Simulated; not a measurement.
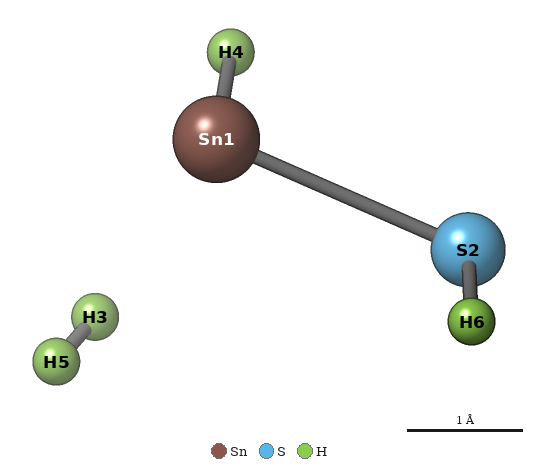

Orthographic view. Depth is shown by fading: the farther an atom, the more it takes the colour of the background. The computed structure is the end point of a PBE0-D4/def2-TZVP optimisation.

Give the distance matrix in Å.

```
atom   Sn1    S2    H3    H4    H5    H6
 Sn1  0.00                              
  S2  2.42  0.00                        
  H3  2.83  3.77  0.00                  
  H4  1.77  2.98  2.65  0.00            
  H5  2.86  3.93  0.75  3.10  0.00      
  H6  2.87  1.34  4.44  4.00  4.39  0.00
```

The PBE0-D4/def2-TZVP run behind this (6 atoms in its input) took 32 s on 2 threads of Arm Neoverse V2. The host was shared, and the program was a development build.
